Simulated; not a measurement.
# How the atoms of BeH₂ vibrate

BeH₂ in the trigonal space group P3̄m1, with a = 2.289 Å and c = 3.917 Å. Drawn are two of the zone-centre modes. The arrows give direction and relative size of each atom's displacement. Modes computed with LDA by linear response (a plane-wave cutoff of 420 eV and 12 × 12 × 8 k-points), at the computed lattice constants.

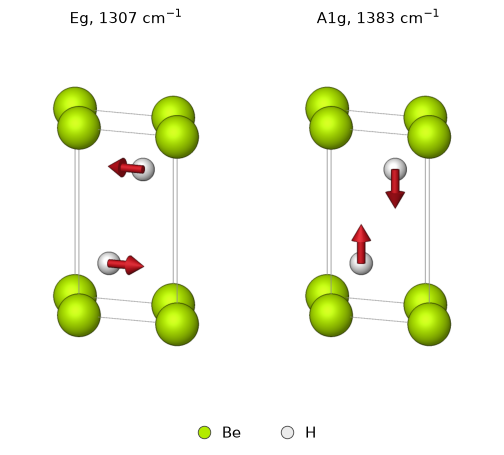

The Eg mode at 1307 cm⁻¹ is twofold, so the motion can also point elsewhere; in it only H atoms move. It absorbs no infrared light. The A1g mode at 1383 cm⁻¹: only H atoms move. It absorbs no infrared light.

This is a hypothetical crystal: its structure was drawn up for calculations, not measured.

Measured cost: 7.3 s on 8 threads of Arm Neoverse V1, shared host (DFPT phonons, LDA, BeH2, 3 atoms, k-mesh 12×12×8, cutoff 420 eV).
